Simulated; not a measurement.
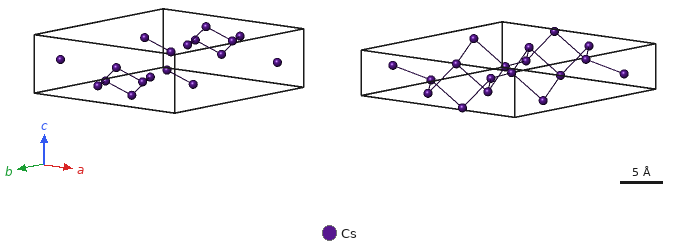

Two geometries of solid Cs (built on the S_148 type) (coarse preliminary run), drawn at one scale. One is the start of a relaxation, the other its converged end. A ball-and-stick model of the conventional cell (3 times the calculation's cell), seen from a free direction. Lengths and directions refer to the drawn axes.

Theory: DFT PBE, scalar-relativistic, plane waves, PAW. Settings: plane-wave cutoff 420 eV; k-point mesh 3 × 3 × 3; occupations gaussian; smearing width 0.1 eV; no spin polarisation; cell and atoms relaxed; force threshold 0.04 eV/Å; at most 70 steps.

Which geometry has the lower energy?

Answer. The right one is the relaxed one. Case: S type (R-3, No. 148). After 10 accepted moves (11 points after the start) the energy has fallen by 2.803 eV per cell of the calculation. The largest force component goes from 0.7 to 0.019 eV/Å. Pressure: 0.62 GPa at the start and 0.09 GPa at the end. The SCF was repeated once at an unchanged geometry on a basis and grid sized afresh for the cell, which shifted the energy by 0.7 meV per cell of the calculation at most. The largest moves relative to the cell, 1.34 Å, are those of Cs atoms. The drawn cell changes as follows: a = b 18.947 → 20.698 Å (+9.2 %), c 7.436 → 5.779 Å (−22.3 %); the volume changes by −7.3 %. Some distances before and after: Cs–Cs 6.714 → 5.048 Å, Cs–Cs 3.638 → 5.173 Å, Cs–Cs 6.060 → 5.036 Å. New bonds form: Cs–Cs (6.06 → 5.04 Å), Cs–Cs (6.71 → 5.05 Å). Bond angles that change, for instance: Cs–Cs–Cs 102.6° → 89.7°. The space group stays R-3 (No. 148).

The PBE cell relaxation behind this (6 atoms in its input) took 1.7 min (wall time) on one thread (processor not recorded). The program was a development build.
